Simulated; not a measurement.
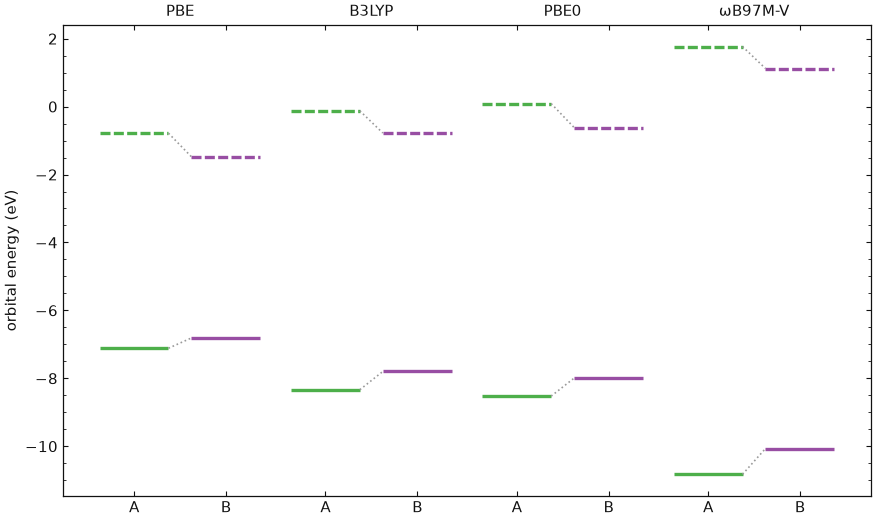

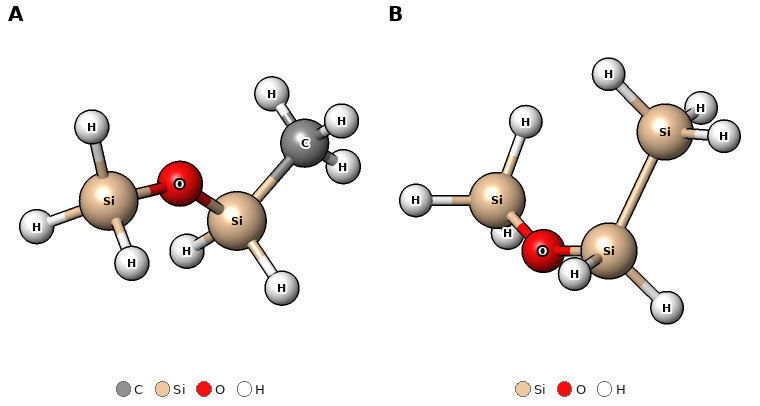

One change: A, CH₈OSi₂ (SMILES C[SiH2]O[SiH3]), becomes B, Si₃H₈O (SMILES [SiH3]O[SiH2][SiH3]). CH₃ on Si is replaced by SiH₃. HOMO (solid) and LUMO (dashed) computed in def2-TZVPP at PBE0-D4/def2-TZVP geometries, both minima by their frequencies, gas phase. Empty levels above zero depend strongly on the basis.

Question: What does the change do to HOMO and LUMO?

Answer: PBE: the HOMO rises by 0.30 eV, the LUMO falls by 0.69 eV, and the separation goes from 6.33 to 5.33 eV. B3LYP: the HOMO rises by 0.54 eV, the LUMO falls by 0.65 eV, and the separation goes from 8.21 to 7.02 eV. PBE0: the HOMO rises by 0.53 eV, the LUMO falls by 0.71 eV, and the separation goes from 8.61 to 7.38 eV. ωB97M-V: the HOMO rises by 0.76 eV, the LUMO falls by 0.65 eV, and the separation goes from 12.59 to 11.19 eV.

Question: Do the functionals agree on the effect?

Answer: They agree on the direction for both levels; the HOMO shift lies between 0.30 and 0.76 eV and the LUMO shift between −0.71 and −0.65 eV, while the separations themselves differ by up to 6.3 eV between functionals.

Caveats: one conformer of each flexible molecule.
